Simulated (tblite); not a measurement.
# IPEA1-xTB run of Sn2SF6 ((F3Sn)2S)

What is the solvation energy at fixed shape (GBSA, dmso) of Sn2SF6 ((F3Sn)2S) at IPEA1-xTB? Input form: a Python script.

Program for the calculation: tblite 0.8.0.

4 further runs of the same task are left out: 4 set aside as unsound or not needed.

## (1) The system as given

The species is Sn2SF6 (9 atoms), meant as a singlet with charge 0. The shape comes from GFN2-xTB, which is rough for such elements, and wasn't checked as a minimum.

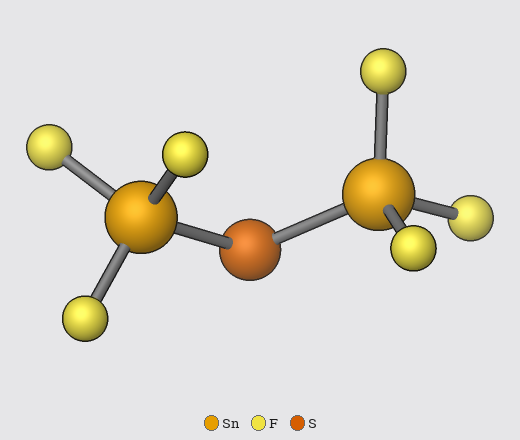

Viewed from a chosen angle; tin amber, fluorine yellow, sulfur orange.

## (2) A calculation of the kind “dissociation” at IPEA1-xTB

Input file molecule.sdf:

```

     RDKit          3D

  9  8  0  0  0  0  0  0  0  0999 V2000
   -0.9653    0.2262    1.6132 Sn  0  0  0  0  0  4  0  0  0  0  0  0
    0.6618    0.5020    2.6856 F   0  0  0  0  0  0  0  0  0  0  0  0
   -1.4192   -1.6830    1.7647 F   0  0  0  0  0  0  0  0  0  0  0  0
   -2.3916    1.1738    2.5798 F   0  0  0  0  0  0  0  0  0  0  0  0
   -0.9404    1.1761   -0.6361 S   0  0  0  0  0  0  0  0  0  0  0  0
    0.8431   -0.0547   -1.7386 Sn  0  0  0  0  0  4  0  0  0  0  0  0
    0.2338   -0.9911   -3.3590 F   0  0  0  0  0  0  0  0  0  0  0  0
    2.3352    1.0888   -2.3249 F   0  0  0  0  0  0  0  0  0  0  0  0
    1.6425   -1.4381   -0.5846 F   0  0  0  0  0  0  0  0  0  0  0  0
  2  1  1  0
  3  1  1  0
  4  1  1  0
  5  1  1  0
  6  5  1  0
  7  6  1  0
  8  6  1  0
  9  6  1  0
M  END
$$$$
```

Input file script.py:

```python
"""IPEA1-xTB bond snapping energies"""
import json
import numpy as np
from tblite.interface import Calculator
from rdkit import Chem

mol = Chem.MolFromMolFile("molecule.sdf", removeHs=False, sanitize=False)
symbols = [a.GetSymbol() for a in mol.GetAtoms()]
numbers = np.array([a.GetAtomicNum() for a in mol.GetAtoms()])
positions = mol.GetConformer().GetPositions() / 0.529177210903

def run(atoms, charge, uhf):
    calc = Calculator("IPEA1-xTB", numbers[atoms], positions[atoms], charge=charge, uhf=uhf)
    calc.set("verbosity", 0)
    return calc.singlepoint()

wfn = run(list(range(len(numbers))), 0, 0)
a, b = [4, 5, 6, 7, 8], [0, 1, 2, 3]  # atoms on either side of the bond
channels = [[0, 1, 0, 1], [1, 0, -1, 0], [-1, 0, 1, 0]]  # charge and unpaired electrons of a, then of b
print(f"whole molecule: E = {wfn.get('energy'):.8f} Eh")
print("fragment a:", " ".join(symbols[i] for i in a), "  fragment b:", " ".join(symbols[i] for i in b))
de = []
for qa, na, qb, nb in channels:
    ea, eb = run(a, qa, na).get("energy"), run(b, qb, nb).get("energy")
    de.append(float(ea + eb - wfn.get("energy")))
    print(f"a({qa:+d}, {na}) + b({qb:+d}, {nb}): E(a) = {ea:.6f}, E(b) = {eb:.6f} Eh, snapping energy {de[-1] * 27.211386:.3f} eV")
out = {k: np.asarray(wfn.get(k)).tolist() for k in ("energy", "gradient", "charges", "dipole", "orbital-energies", "orbital-occupations")}
out.update(symbols=symbols, positions=(positions * 0.529177210903).tolist(), snap=de)
json.dump(out, open("results.json", "w"))
```

Launch:

```bash
$ python script.py
```

The program printed:

```text
whole molecule: E = -41.02721128 Eh
fragment a: S Sn F F F   fragment b: Sn F F F
a(+0, 1) + b(+0, 1): E(a) = -22.312884, E(b) = -18.553880 Eh, snapping energy 4.366 eV
a(+1, 0) + b(-1, 0): E(a) = -21.691187, E(b) = -18.933397 Eh, snapping energy 10.956 eV
a(-1, 0) + b(+1, 0): E(a) = -22.705420, E(b) = -17.933711 Eh, snapping energy 10.560 eV
```

Wall time 0.62 s (1 thread of Intel Xeon at 2.50GHz (Skylake/Cascade Lake), shared host); peak memory 0.069 GiB.

## (3) A calculation of the kind “dissociation” at IPEA1-xTB (GBSA dmso)

Input file job.py:

```python
"""IPEA1-xTB bond snapping energies"""
import json
import numpy as np
from tblite.interface import Calculator

symbols = ["Sn", "F", "F", "F", "S", "Sn", "F", "F", "F"]
numbers = np.array([50, 9, 9, 9, 16, 50, 9, 9, 9])
positions = np.array([
    [-0.965330, 0.226220, 1.613240],
    [0.661830, 0.501980, 2.685580],
    [-1.419220, -1.682950, 1.764660],
    [-2.391550, 1.173820, 2.579770],
    [-0.940360, 1.176100, -0.636100],
    [0.843060, -0.054730, -1.738620],
    [0.233850, -0.991080, -3.358980],
    [2.335250, 1.088750, -2.324940],
    [1.642490, -1.438100, -0.584590],
]) / 0.5291772  # angstrom to bohr

def run(atoms, charge, uhf):
    calc = Calculator("IPEA1-xTB", numbers[atoms], positions[atoms], charge=charge, uhf=uhf)
    calc.set("verbosity", 0)
    calc.add("gbsa-solvation", "dmso")
    return calc.singlepoint()

res = run(list(range(len(numbers))), 0, 0)
a, b = [0, 1, 2, 3, 4], [5, 6, 7, 8]  # atoms on either side of the bond
channels = [[0, 1, 0, 1], [1, 0, -1, 0], [-1, 0, 1, 0]]  # charge and unpaired electrons of a, then of b
print(f"whole molecule: E = {res.get('energy'):.8f} Eh")
print("fragment a:", " ".join(symbols[i] for i in a), "  fragment b:", " ".join(symbols[i] for i in b))
de = []
for qa, na, qb, nb in channels:
    ea, eb = run(a, qa, na).get("energy"), run(b, qb, nb).get("energy")
    de.append(float(ea + eb - res.get("energy")))
    print(f"a({qa:+d}, {na}) + b({qb:+d}, {nb}): E(a) = {ea:.6f}, E(b) = {eb:.6f} Eh, snapping energy {de[-1] * 2625.4996:.3f} kJ/mol")
out = {k: np.asarray(res.get(k)).tolist() for k in ("energy", "gradient", "charges", "dipole", "orbital-energies", "orbital-occupations")}
out.update(symbols=symbols, positions=(positions * 0.529177210903).tolist(), snap=de)
json.dump(out, open("results.json", "w"))
```

Launch:

```bash
$ python job.py
```

The program printed:

```text
whole molecule: E = -41.03590967 Eh
fragment a: Sn F F F S   fragment b: Sn F F F
a(+0, 1) + b(+0, 1): E(a) = -22.320634, E(b) = -18.553828 Eh, snapping energy 423.879 kJ/mol
a(+1, 0) + b(-1, 0): E(a) = -21.775833, E(b) = -19.036689 Eh, snapping energy 586.505 kJ/mol
a(-1, 0) + b(+1, 0): E(a) = -22.793090, E(b) = -18.015862 Eh, snapping energy 595.876 kJ/mol
```

Run time: 0.66 s. Hardware: 1 thread of Intel Xeon at 2.50GHz (Skylake/Cascade Lake), shared host; peak memory 0.07 GiB.

## (4) Outcome

Level: IPEA1-xTB.

```
                                        quantity         value
                         gas phase: total energy  -41.02721 Eh
                        gas phase: dipole moment        4.32 D
                          gas phase: HOMO energy     -14.40 eV
                          gas phase: LUMO energy     -10.96 eV
                        gas phase: HOMO–LUMO gap       3.44 eV
             gas phase: largest force on an atom    1.166 eV/Å
                        GBSA, dmso: total energy  -41.03591 Eh
                       GBSA, dmso: dipole moment        5.10 D
                         GBSA, dmso: HOMO energy     -14.35 eV
                         GBSA, dmso: LUMO energy     -11.01 eV
                       GBSA, dmso: HOMO–LUMO gap       3.34 eV
            GBSA, dmso: largest force on an atom    1.450 eV/Å
energy change from gas to solvent at fixed shape     -0.237 eV
```

The solvent model (GBSA, dmso) lowers the energy by 0.24 eV (−22.8 kJ/mol) at the same shape. The largest force (GBSA, dmso) is 1.45 eV/Å: the shape isn't a stationary point for this species at this level. The largest force (gas phase) is 1.17 eV/Å: the shape isn't a stationary point for this species at this level. Mulliken charges (gas phase) run from -0.21 on F4 to +0.48 on Sn1. Mulliken charges (GBSA, dmso) run from -0.22 on F4 to +0.48 on Sn6.
